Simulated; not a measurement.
# Run report: TaNH$_{3}$Cl$_{4}$F, molecular dynamics (part 1 of 5)

TaNH$_{3}$Cl$_{4}$F, computed with RHF/def2-SVP.

It belongs to a series of runs on one base structure; here: dynamics from the highest image of the converged band. Figures and captions count atoms from 1; the log counts them from 0 in places.

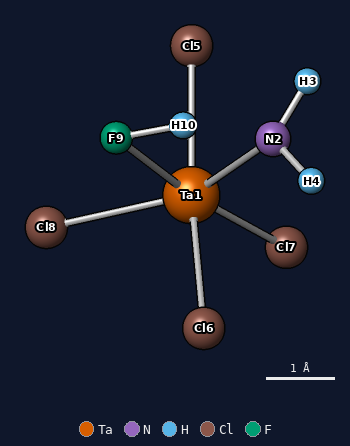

Fig. 1: The input geometry (ball-and-stick view, seen at a tilt; atoms are numbered from 1 in the order of the input). Sticks mark near contacts. Bond lengths as drawn: Cl–Ta 2.29 to 2.35 Å, F–H 1.04 Å, F–Ta 2.25 Å, H–N 1.01 Å and N–Ta 2.12 Å.

## Input
```yaml
crystal:
  periodic: [false, false, false]
  atoms:
    - { symbol: Ta, position_ang: [0.061831, -0.158563, 0.12542] }
    - { symbol: "N", position_ang: [2.173111, -0.005012, 0.215273] }
    - { symbol: H, position_ang: [2.595589, 0.45895, 1.002243] }
    - { symbol: H, position_ang: [2.678174, 0.224837, -0.624526] }
    - { symbol: Cl, position_ang: [0.20719, 0.118375, 2.45594] }
    - { symbol: Cl, position_ang: [0.450428, -0.532177, -2.164025] }
    - { symbol: Cl, position_ang: [-0.771114, 1.948182, -0.215902] }
    - { symbol: Cl, position_ang: [-1.797591, -1.536544, 0.220255] }
    - { symbol: F, position_ang: [1.17233, -2.085622, 0.455498] }
    - { symbol: H, position_ang: [1.958651, -1.408027, 0.402025] }
basis:
  gaussian: { orbitals: def2-SVP }
hamiltonian:
  xc: hf
md:
  timestep: 0.5
  n_steps: 200
  ensemble: nve
  temperature: 100.0
  initial_velocities: maxwell_boltzmann
  seed: 4499
```

Run as:
```bash
dft run input.yaml --threads 4 --pin off --max-ram 5120MiB --backend cpu --events-out ev --progress --plain --runs-dir out
```

## Output
```
Engine: dft, aarch64-unknown-linux-gnu
Functional definition: HF
  exchange = exact_x
  correlation = 0
1508 factors; integrals over basis functions are off by at most 3.6e-4 eV
mean field evaluation 1: about -55765.0640 eV, gradient 5.2e1 eV
mean field evaluation 2: about -55765.2815 eV, gradient 5.2e1 eV
mean field evaluation 4: about -55771.8415 eV, gradient 6.0e0 eV
mean field evaluation 8: about -55771.9580 eV, gradient 5.7e-1 eV
mean field -55771.95993887 eV, -2049.5817241613 hartree, gradient 4.5e-5 eV, S^2 0.000000; 0 other end points of the search recorded, 0 dependent functions left out
the calculation of the forces begins
reference -55771.95993887 eV, -2049.5817241613 hartree; 50, 50 occupied and 97, 97 virtual orbitals, 1508 factors
md step     0: t =     0.00 fs  T =   100.0 K  F+E_penalty+E_count = -55771.95993887 eV  E_kin = 0.103408 eV  conserved = -55771.85653087 eV  (40 SCF iters)
these checks for a lower state are left out or cut short: starts, cluster_reference, orbital_swaps, neighbouring_geometries, increment
1508 factors; integrals over basis functions are off by at most 3.6e-4 eV
mean field evaluation 16: about -55771.9549 eV, gradient 1.2e0 eV
mean field -55771.95874692 eV, -2049.5816803580 hartree, gradient 1.3e-5 eV, S^2 0.000000; 0 other end points of the search recorded, 0 dependent functions left out
the calculation of the forces begins
reference -55771.95874692 eV, -2049.5816803580 hartree; 50, 50 occupied and 97, 97 virtual orbitals, 1508 factors
md step     1: t =     0.50 fs  T =    98.9 K  F+E_penalty+E_count = -55771.95874692 eV  E_kin = 0.102289 eV  conserved = -55771.85645750 eV  (41 SCF iters)
[... from here on the SCF iterations and repeated set-up lines of each step are left out, up to the last step ...]
md step     2: t =     1.00 fs  T =    96.7 K  F+E_penalty+E_count = -55771.95632609 eV  E_kin = 0.099985 eV  conserved = -55771.85634081 eV  (40 SCF iters)
md step     3: t =     1.50 fs  T =    94.9 K  F+E_penalty+E_count = -55771.95437564 eV  E_kin = 0.098154 eV  conserved = -55771.85622165 eV  (41 SCF iters)
md step     4: t =     2.00 fs  T =    95.3 K  F+E_penalty+E_count = -55771.95467111 eV  E_kin = 0.098536 eV  conserved = -55771.85613464 eV  (41 SCF iters)
md step     5: t =     2.50 fs  T =    99.0 K  F+E_penalty+E_count = -55771.95850863 eV  E_kin = 0.102411 eV  conserved = -55771.85609787 eV  (41 SCF iters)
md step     6: t =     3.00 fs  T =   106.7 K  F+E_penalty+E_count = -55771.96641400 eV  E_kin = 0.110307 eV  conserved = -55771.85610714 eV  (40 SCF iters)
md step     7: t =     3.50 fs  T =   118.0 K  F+E_penalty+E_count = -55771.97820840 eV  E_kin = 0.122072 eV  conserved = -55771.85613688 eV  (41 SCF iters)
md step     8: t =     4.00 fs  T =   132.8 K  F+E_penalty+E_count = -55771.99342225 eV  E_kin = 0.137276 eV  conserved = -55771.85614615 eV  (41 SCF iters)
md step     9: t =     4.50 fs  T =   150.7 K  F+E_penalty+E_count = -55772.01195137 eV  E_kin = 0.155857 eV  conserved = -55771.85609432 eV  (41 SCF iters)
md step    10: t =     5.00 fs  T =   172.9 K  F+E_penalty+E_count = -55772.03471365 eV  E_kin = 0.178751 eV  conserved = -55771.85596223 eV  (42 SCF iters)
md step    11: t =     5.50 fs  T =   201.3 K  F+E_penalty+E_count = -55772.06394454 eV  E_kin = 0.208160 eV  conserved = -55771.85578451 eV  (42 SCF iters)
md step    12: t =     6.00 fs  T =   238.9 K  F+E_penalty+E_count = -55772.10270357 eV  E_kin = 0.247037 eV  conserved = -55771.85566693 eV  (42 SCF iters)
md step    13: t =     6.50 fs  T =   287.8 K  F+E_penalty+E_count = -55772.15334164 eV  E_kin = 0.297559 eV  conserved = -55771.85578272 eV  (41 SCF iters)
md step    14: t =     7.00 fs  T =   346.9 K  F+E_penalty+E_count = -55772.21503625 eV  E_kin = 0.358702 eV  conserved = -55771.85633471 eV  (41 SCF iters)
md step    15: t =     7.50 fs  T =   409.6 K  F+E_penalty+E_count = -55772.28103767 eV  E_kin = 0.423577 eV  conserved = -55771.85746019 eV  (41 SCF iters)
md step    16: t =     8.00 fs  T =   462.3 K  F+E_penalty+E_count = -55772.33712551 eV  E_kin = 0.478098 eV  conserved = -55771.85902790 eV  (41 SCF iters)
md step    17: t =     8.50 fs  T =   487.3 K  F+E_penalty+E_count = -55772.36426929 eV  E_kin = 0.503938 eV  conserved = -55771.86033080 eV  (41 SCF iters)
md step    18: t =     9.00 fs  T =   473.3 K  F+E_penalty+E_count = -55772.34948034 eV  E_kin = 0.489427 eV  conserved = -55771.86005328 eV  (41 SCF iters)
md step    19: t =     9.50 fs  T =   431.9 K  F+E_penalty+E_count = -55772.30395164 eV  E_kin = 0.446592 eV  conserved = -55771.85735932 eV  (41 SCF iters)
md step    20: t =    10.00 fs  T =   404.2 K  F+E_penalty+E_count = -55772.27183436 eV  E_kin = 0.417927 eV  conserved = -55771.85390756 eV  (41 SCF iters)
md step    21: t =    10.50 fs  T =   435.8 K  F+E_penalty+E_count = -55772.30396427 eV  E_kin = 0.450620 eV  conserved = -55771.85334436 eV  (41 SCF iters)
md step    22: t =    11.00 fs  T =   533.0 K  F+E_penalty+E_count = -55772.40781950 eV  E_kin = 0.551143 eV  conserved = -55771.85667649 eV  (41 SCF iters)
md step    23: t =    11.50 fs  T =   651.8 K  F+E_penalty+E_count = -55772.53468001 eV  E_kin = 0.674001 eV  conserved = -55771.86067949 eV  (41 SCF iters)
md step    24: t =    12.00 fs  T =   736.3 K  F+E_penalty+E_count = -55772.62370530 eV  E_kin = 0.761378 eV  conserved = -55771.86232751 eV  (41 SCF iters)
md step    25: t =    12.50 fs  T =   758.7 K  F+E_penalty+E_count = -55772.64609477 eV  E_kin = 0.784607 eV  conserved = -55771.86148767 eV  (41 SCF iters)
md step    26: t =    13.00 fs  T =   726.1 K  F+E_penalty+E_count = -55772.61036536 eV  E_kin = 0.750876 eV  conserved = -55771.85948977 eV  (41 SCF iters)
md step    27: t =    13.50 fs  T =   664.5 K  F+E_penalty+E_count = -55772.54457629 eV  E_kin = 0.687140 eV  conserved = -55771.85743664 eV  (41 SCF iters)
md step    28: t =    14.00 fs  T =   603.2 K  F+E_penalty+E_count = -55772.47956738 eV  E_kin = 0.623742 eV  conserved = -55771.85582536 eV  (40 SCF iters)
md step    29: t =    14.50 fs  T =   566.3 K  F+E_penalty+E_count = -55772.44043777 eV  E_kin = 0.585648 eV  conserved = -55771.85479010 eV  (41 SCF iters)
md step    30: t =    15.00 fs  T =   569.9 K  F+E_penalty+E_count = -55772.44365899 eV  E_kin = 0.589310 eV  conserved = -55771.85434878 eV  (40 SCF iters)
md step    31: t =    15.50 fs  T =   620.6 K  F+E_penalty+E_count = -55772.49631593 eV  E_kin = 0.641792 eV  conserved = -55771.85452384 eV  (41 SCF iters)
md step    32: t =    16.00 fs  T =   715.8 K  F+E_penalty+E_count = -55772.59559117 eV  E_kin = 0.740209 eV  conserved = -55771.85538202 eV  (41 SCF iters)
md step    33: t =    16.50 fs  T =   842.1 K  F+E_penalty+E_count = -55772.72786801 eV  E_kin = 0.870848 eV  conserved = -55771.85702006 eV  (41 SCF iters)
md step    34: t =    17.00 fs  T =   975.1 K  F+E_penalty+E_count = -55772.86778440 eV  E_kin = 1.008338 eV  conserved = -55771.85944684 eV  (41 SCF iters)
md step    35: t =    17.50 fs  T =  1080.2 K  F+E_penalty+E_count = -55772.97928044 eV  E_kin = 1.117040 eV  conserved = -55771.86224083 eV  (41 SCF iters)
md step    36: t =    18.00 fs  T =  1121.6 K  F+E_penalty+E_count = -55773.02382899 eV  E_kin = 1.159812 eV  conserved = -55771.86401708 eV  (41 SCF iters)
md step    37: t =    18.50 fs  T =  1083.3 K  F+E_penalty+E_count = -55772.98266533 eV  E_kin = 1.120171 eV  conserved = -55771.86249422 eV  (41 SCF iters)
md step    38: t =    19.00 fs  T =   997.7 K  F+E_penalty+E_count = -55772.88861512 eV  E_kin = 1.031716 eV  conserved = -55771.85689943 eV  (41 SCF iters)
md step    39: t =    19.50 fs  T =   946.8 K  F+E_penalty+E_count = -55772.83060250 eV  E_kin = 0.979053 eV  conserved = -55771.85154922 eV  (41 SCF iters)
md step    40: t =    20.00 fs  T =  1000.9 K  F+E_penalty+E_count = -55772.88756811 eV  E_kin = 1.034986 eV  conserved = -55771.85258178 eV  (41 SCF iters)
md step    41: t =    20.50 fs  T =  1146.6 K  F+E_penalty+E_count = -55773.04443902 eV  E_kin = 1.185629 eV  conserved = -55771.85881037 eV  (41 SCF iters)
md step    42: t =    21.00 fs  T =  1300.1 K  F+E_penalty+E_count = -55773.20806055 eV  E_kin = 1.344430 eV  conserved = -55771.86363023 eV  (41 SCF iters)
md step    43: t =    21.50 fs  T =  1387.9 K  F+E_penalty+E_count = -55773.29927501 eV  E_kin = 1.435159 eV  conserved = -55771.86411552 eV  (41 SCF iters)
md step    44: t =    22.00 fs  T =  1391.7 K  F+E_penalty+E_count = -55773.30098736 eV  E_kin = 1.439178 eV  conserved = -55771.86180930 eV  (41 SCF iters)
md step    45: t =    22.50 fs  T =  1336.9 K  F+E_penalty+E_count = -55773.24140188 eV  E_kin = 1.382497 eV  conserved = -55771.85890450 eV  (41 SCF iters)
md step    46: t =    23.00 fs  T =  1262.5 K  F+E_penalty+E_count = -55773.16209708 eV  E_kin = 1.305542 eV  conserved = -55771.85655474 eV  (41 SCF iters)
md step    47: t =    23.50 fs  T =  1202.7 K  F+E_penalty+E_count = -55773.09881437 eV  E_kin = 1.243734 eV  conserved = -55771.85508014 eV  (41 SCF iters)
md step    48: t =    24.00 fs  T =  1180.1 K  F+E_penalty+E_count = -55773.07482029 eV  E_kin = 1.220364 eV  conserved = -55771.85445632 eV  (41 SCF iters)
md step    49: t =    24.50 fs  T =  1204.6 K  F+E_penalty+E_count = -55773.10023537 eV  E_kin = 1.245645 eV  conserved = -55771.85459056 eV  (41 SCF iters)
md step    50: t =    25.00 fs  T =  1274.2 K  F+E_penalty+E_count = -55773.17301807 eV  E_kin = 1.317578 eV  conserved = -55771.85543986 eV  (41 SCF iters)
md step    51: t =    25.50 fs  T =  1375.7 K  F+E_penalty+E_count = -55773.27964324 eV  E_kin = 1.422601 eV  conserved = -55771.85704233 eV  (41 SCF iters)
md step    52: t =    26.00 fs  T =  1485.0 K  F+E_penalty+E_count = -55773.39503849 eV  E_kin = 1.535619 eV  conserved = -55771.85941913 eV  (41 SCF iters)
md step    53: t =    26.50 fs  T =  1567.8 K  F+E_penalty+E_count = -55773.48347140 eV  E_kin = 1.621240 eV  conserved = -55771.86223105 eV  (41 SCF iters)
md step    54: t =    27.00 fs  T =  1587.3 K  F+E_penalty+E_count = -55773.50561882 eV  E_kin = 1.641413 eV  conserved = -55771.86420562 eV  (41 SCF iters)
md step    55: t =    27.50 fs  T =  1524.3 K  F+E_penalty+E_count = -55773.43934700 eV  E_kin = 1.576281 eV  conserved = -55771.86306607 eV  (41 SCF iters)
md step    56: t =    28.00 fs  T =  1406.2 K  F+E_penalty+E_count = -55773.31187953 eV  E_kin = 1.454132 eV  conserved = -55771.85774774 eV  (41 SCF iters)
md step    57: t =    28.50 fs  T =  1311.7 K  F+E_penalty+E_count = -55773.20863045 eV  E_kin = 1.356431 eV  conserved = -55771.85219951 eV  (41 SCF iters)
md step    58: t =    29.00 fs  T =  1314.1 K  F+E_penalty+E_count = -55773.21168466 eV  E_kin = 1.358877 eV  conserved = -55771.85280802 eV  (41 SCF iters)
md step    59: t =    29.50 fs  T =  1405.3 K  F+E_penalty+E_count = -55773.31214221 eV  E_kin = 1.453208 eV  conserved = -55771.85893462 eV  (41 SCF iters)
md step    60: t =    30.00 fs  T =  1503.7 K  F+E_penalty+E_count = -55773.41882926 eV  E_kin = 1.554947 eV  conserved = -55771.86388272 eV  (40 SCF iters)
md step    61: t =    30.50 fs  T =  1534.5 K  F+E_penalty+E_count = -55773.45116038 eV  E_kin = 1.586779 eV  conserved = -55771.86438155 eV  (41 SCF iters)
md step    62: t =    31.00 fs  T =  1479.4 K  F+E_penalty+E_count = -55773.39181178 eV  E_kin = 1.529856 eV  conserved = -55771.86195585 eV  (41 SCF iters)
md step    63: t =    31.50 fs  T =  1365.1 K  F+E_penalty+E_count = -55773.27055599 eV  E_kin = 1.411591 eV  conserved = -55771.85896479 eV  (41 SCF iters)
md step    64: t =    32.00 fs  T =  1231.5 K  F+E_penalty+E_count = -55773.13012362 eV  E_kin = 1.273464 eV  conserved = -55771.85665996 eV  (41 SCF iters)
md step    65: t =    32.50 fs  T =  1112.3 K  F+E_penalty+E_count = -55773.00554363 eV  E_kin = 1.150221 eV  conserved = -55771.85532252 eV  (41 SCF iters)
md step    66: t =    33.00 fs  T =  1028.2 K  F+E_penalty+E_count = -55772.91803368 eV  E_kin = 1.063226 eV  conserved = -55771.85480752 eV  (41 SCF iters)
md step    67: t =    33.50 fs  T =   987.5 K  F+E_penalty+E_count = -55772.87610480 eV  E_kin = 1.021191 eV  conserved = -55771.85491345 eV  (41 SCF iters)
md step    68: t =    34.00 fs  T =   988.9 K  F+E_penalty+E_count = -55772.87817461 eV  E_kin = 1.022611 eV  conserved = -55771.85556312 eV  (41 SCF iters)
md step    69: t =    34.50 fs  T =  1022.1 K  F+E_penalty+E_count = -55772.91379019 eV  E_kin = 1.056964 eV  conserved = -55771.85682630 eV  (41 SCF iters)
md step    70: t =    35.00 fs  T =  1067.9 K  F+E_penalty+E_count = -55772.96307792 eV  E_kin = 1.104298 eV  conserved = -55771.85877956 eV  (41 SCF iters)
md step    71: t =    35.50 fs  T =  1098.1 K  F+E_penalty+E_count = -55772.99664118 eV  E_kin = 1.135476 eV  conserved = -55771.86116557 eV  (40 SCF iters)
md step    72: t =    36.00 fs  T =  1081.3 K  F+E_penalty+E_count = -55772.98108898 eV  E_kin = 1.118191 eV  conserved = -55771.86289775 eV  (40 SCF iters)
md step    73: t =    36.50 fs  T =  1000.6 K  F+E_penalty+E_count = -55772.89676028 eV  E_kin = 1.034748 eV  conserved = -55771.86201219 eV  (40 SCF iters)
md step    74: t =    37.00 fs  T =   878.2 K  F+E_penalty+E_count = -55772.76564418 eV  E_kin = 0.908162 eV  conserved = -55771.85748203 eV  (41 SCF iters)
md step    75: t =    37.50 fs  T =   781.9 K  F+E_penalty+E_count = -55772.66095085 eV  E_kin = 0.808535 eV  conserved = -55771.85241593 eV  (41 SCF iters)
md step    76: t =    38.00 fs  T =   779.1 K  F+E_penalty+E_count = -55772.65800079 eV  E_kin = 0.805616 eV  conserved = -55771.85238516 eV  (41 SCF iters)
md step    77: t =    38.50 fs  T =   869.9 K  F+E_penalty+E_count = -55772.75706749 eV  E_kin = 0.899503 eV  conserved = -55771.85756428 eV  (40 SCF iters)
md step    78: t =    39.00 fs  T =   985.3 K  F+E_penalty+E_count = -55772.88122166 eV  E_kin = 1.018859 eV  conserved = -55771.86236260 eV  (40 SCF iters)
md step    79: t =    39.50 fs  T =  1054.4 K  F+E_penalty+E_count = -55772.95367019 eV  E_kin = 1.090333 eV  conserved = -55771.86333702 eV  (41 SCF iters)
md step    80: t =    40.00 fs  T =  1053.9 K  F+E_penalty+E_count = -55772.95126184 eV  E_kin = 1.089842 eV  conserved = -55771.86141951 eV  (41 SCF iters)
md step    81: t =    40.50 fs  T =  1003.4 K  F+E_penalty+E_count = -55772.89637361 eV  E_kin = 1.037617 eV  conserved = -55771.85875687 eV  (40 SCF iters)
md step    82: t =    41.00 fs  T =   937.8 K  F+E_penalty+E_count = -55772.82645861 eV  E_kin = 0.969809 eV  conserved = -55771.85664993 eV  (41 SCF iters)
md step    83: t =    41.50 fs  T =   887.5 K  F+E_penalty+E_count = -55772.77316247 eV  E_kin = 0.917726 eV  conserved = -55771.85543623 eV  (41 SCF iters)
md step    84: t =    42.00 fs  T =   870.9 K  F+E_penalty+E_count = -55772.75554418 eV  E_kin = 0.900575 eV  conserved = -55771.85496967 eV  (41 SCF iters)
md step    85: t =    42.50 fs  T =   895.6 K  F+E_penalty+E_count = -55772.78118314 eV  E_kin = 0.926146 eV  conserved = -55771.85503711 eV  (41 SCF iters)
md step    86: t =    43.00 fs  T =   960.6 K  F+E_penalty+E_count = -55772.84894554 eV  E_kin = 0.993373 eV  conserved = -55771.85557242 eV  (40 SCF iters)
md step    87: t =    43.50 fs  T =  1057.3 K  F+E_penalty+E_count = -55772.95000858 eV  E_kin = 1.093330 eV  conserved = -55771.85667880 eV  (40 SCF iters)
md step    88: t =    44.00 fs  T =  1168.4 K  F+E_penalty+E_count = -55773.06671257 eV  E_kin = 1.208222 eV  conserved = -55771.85849101 eV  (41 SCF iters)
md step    89: t =    44.50 fs  T =  1267.4 K  F+E_penalty+E_count = -55773.17143891 eV  E_kin = 1.310581 eV  conserved = -55771.86085824 eV  (41 SCF iters)
md step    90: t =    45.00 fs  T =  1322.4 K  F+E_penalty+E_count = -55773.23036582 eV  E_kin = 1.367491 eV  conserved = -55771.86287439 eV  (41 SCF iters)
md step    91: t =    45.50 fs  T =  1311.1 K  F+E_penalty+E_count = -55773.21854247 eV  E_kin = 1.355832 eV  conserved = -55771.86271005 eV  (41 SCF iters)
md step    92: t =    46.00 fs  T =  1245.0 K  F+E_penalty+E_count = -55773.14646533 eV  E_kin = 1.287441 eV  conserved = -55771.85902397 eV  (41 SCF iters)
md step    93: t =    46.50 fs  T =  1180.8 K  F+E_penalty+E_count = -55773.07506872 eV  E_kin = 1.221008 eV  conserved = -55771.85406059 eV  (41 SCF iters)
md step    94: t =    47.00 fs  T =  1185.0 K  F+E_penalty+E_count = -55773.07856591 eV  E_kin = 1.225400 eV  conserved = -55771.85316619 eV  (40 SCF iters)
md step    95: t =    47.50 fs  T =  1268.8 K  F+E_penalty+E_count = -55773.16962820 eV  E_kin = 1.312033 eV  conserved = -55771.85759517 eV  (42 SCF iters)
md step    96: t =    48.00 fs  T =  1373.6 K  F+E_penalty+E_count = -55773.28278814 eV  E_kin = 1.420395 eV  conserved = -55771.86239357 eV  (42 SCF iters)
md step    97: t =    48.50 fs  T =  1430.1 K  F+E_penalty+E_count = -55773.34247219 eV  E_kin = 1.478817 eV  conserved = -55771.86365527 eV  (42 SCF iters)
md step    98: t =    49.00 fs  T =  1411.8 K  F+E_penalty+E_count = -55773.32180935 eV  E_kin = 1.459895 eV  conserved = -55771.86191472 eV  (42 SCF iters)
md step    99: t =    49.50 fs  T =  1335.5 K  F+E_penalty+E_count = -55773.24032607 eV  E_kin = 1.380976 eV  conserved = -55771.85935004 eV  (41 SCF iters)
md step   100: t =    50.00 fs  T =  1234.3 K  F+E_penalty+E_count = -55773.13370098 eV  E_kin = 1.276356 eV  conserved = -55771.85734528 eV  (66 SCF iters)
md step   101: t =    50.50 fs  T =  1137.0 K  F+E_penalty+E_count = -55773.03193466 eV  E_kin = 1.175751 eV  conserved = -55771.85618377 eV  (41 SCF iters)
md step   102: t =    51.00 fs  T =  1061.5 K  F+E_penalty+E_count = -55772.95331774 eV  E_kin = 1.097693 eV  conserved = -55771.85562450 eV  (41 SCF iters)
md step   103: t =    51.50 fs  T =  1016.8 K  F+E_penalty+E_count = -55772.90688622 eV  E_kin = 1.051449 eV  conserved = -55771.85543734 eV  (41 SCF iters)
md step   104: t =    52.00 fs  T =  1005.6 K  F+E_penalty+E_count = -55772.89545151 eV  E_kin = 1.039826 eV  conserved = -55771.85562502 eV  (42 SCF iters)
md step   105: t =    52.50 fs  T =  1024.3 K  F+E_penalty+E_count = -55772.91560891 eV  E_kin = 1.059227 eV  conserved = -55771.85638215 eV  (42 SCF iters)
md step   106: t =    53.00 fs  T =  1061.1 K  F+E_penalty+E_count = -55772.95518033 eV  E_kin = 1.097278 eV  conserved = -55771.85790274 eV  (41 SCF iters)
md step   107: t =    53.50 fs  T =  1093.7 K  F+E_penalty+E_count = -55772.99107404 eV  E_kin = 1.131014 eV  conserved = -55771.86006031 eV  (42 SCF iters)
md step   108: t =    54.00 fs  T =  1093.3 K  F+E_penalty+E_count = -55772.99249853 eV  E_kin = 1.130517 eV  conserved = -55771.86198118 eV  (42 SCF iters)
md step   109: t =    54.50 fs  T =  1038.1 K  F+E_penalty+E_count = -55772.93542909 eV  E_kin = 1.073515 eV  conserved = -55771.86191439 eV  (41 SCF iters)
md step   110: t =    55.00 fs  T =   937.5 K  F+E_penalty+E_count = -55772.82804660 eV  E_kin = 0.969462 eV  conserved = -55771.85858453 eV  (42 SCF iters)
md step   111: t =    55.50 fs  T =   842.5 K  F+E_penalty+E_count = -55772.72522944 eV  E_kin = 0.871183 eV  conserved = -55771.85404629 eV  (42 SCF iters)
md step   112: t =    56.00 fs  T =   813.8 K  F+E_penalty+E_count = -55772.69473797 eV  E_kin = 0.841533 eV  conserved = -55771.85320536 eV  (43 SCF iters)
md step   113: t =    56.50 fs  T =   862.1 K  F+E_penalty+E_count = -55772.74869580 eV  E_kin = 0.891464 eV  conserved = -55771.85723164 eV  (41 SCF iters)
```

Timing: the run behind this (10 atoms in its input) took 9.2 min on 4 threads of Arm Neoverse V1, with a peak memory of 0.48 GiB. The host was shared, so the time is rough. The program was a development build.
